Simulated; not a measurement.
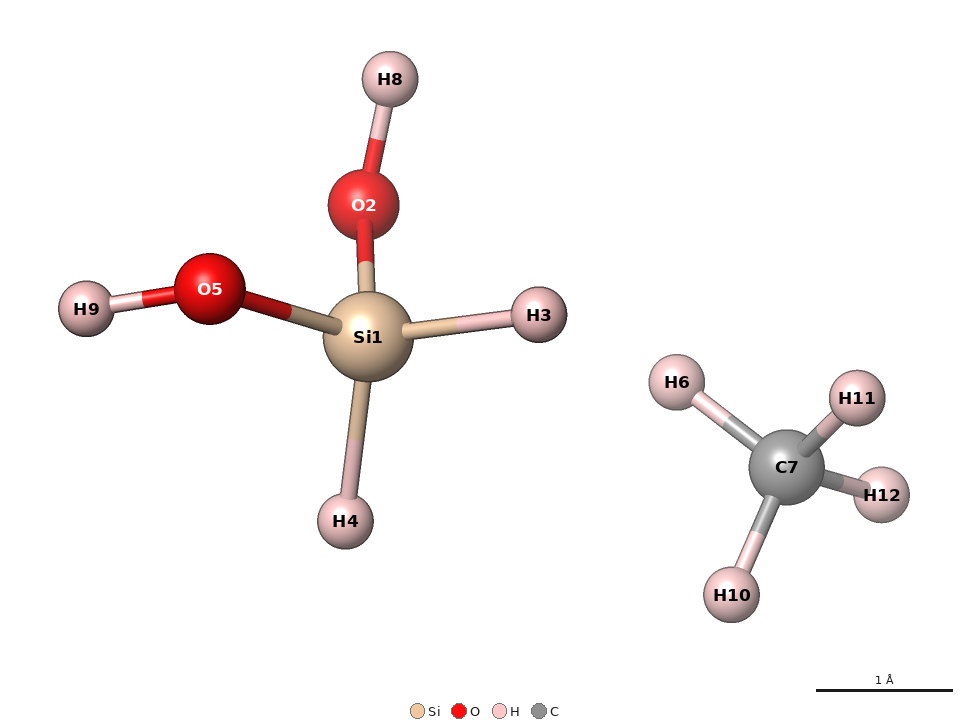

Orthographic view. Distant atoms are faded towards the background colour. The geometry was computed by an optimisation with PBE0-D4/def2-TZVP. No frequency run is at hand to confirm it as a minimum.

List the bonded neighbours of every atom.

Si1: O2, H3, H4, O5
O2: Si1, H8
O5: Si1, H9
C7: H6, H10, H11, H12
(terminal hydrogens appear only as neighbours)

Timing: the PBE0-D4/def2-TZVP run behind this (12 atoms in its input) took 2.2 min on 4 threads of Intel Xeon at 2.5 GHz. The host was shared with other jobs. The program was a development build.
